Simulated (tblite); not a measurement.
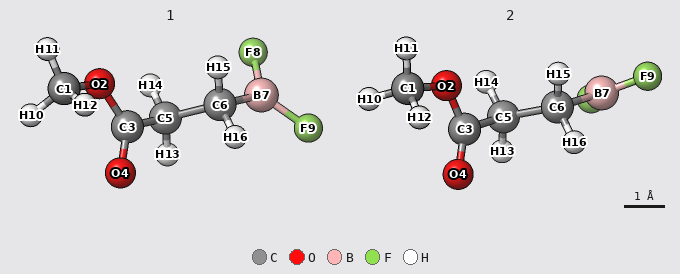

Two geometries of C₄H₇BF₂O₂ (charge +1, multiplicity 2), drawn at one scale. One is the start of a relaxation, the other its converged end. The picture is a ball-and-stick view, seen at a tilt.

Computed with tblite, GFN2-xTB geometry optimisation, gas phase. 

Which geometry has the lower energy?

Answer. Structure 2 is the relaxed one. The largest move after the best rigid fit is that of F9, 1.40 Å. Largest moves by element: F 1.40 Å, H 0.50 Å, O 0.18 Å, C 0.12 Å, B 0.06 Å. Among the contacts that change: B7–F8 1.450 → 1.292 Å, O2–C3 1.401 → 1.284 Å, C3–C5 1.485 → 1.599 Å, C3–O4 1.266 → 1.188 Å. Bond angles that change, for instance: O2–C3–O4 119.8° → 132.3°, O2–C3–C5 119.9° → 109.8°, B7–C6–H16 108.8° → 102.9°. Groups turn about C6–B7 by about 70°. The energy falls by 35.3 kcal/mol in 144 geometry steps.

Timing: the GFN2-xTB geometry optimisation behind this (16 atoms in its input) needed 0.93 s (wall time) on one thread of AMD EPYC 7B13, with a peak memory of 0.18 GiB. The host was shared with other jobs, which can slow a run.
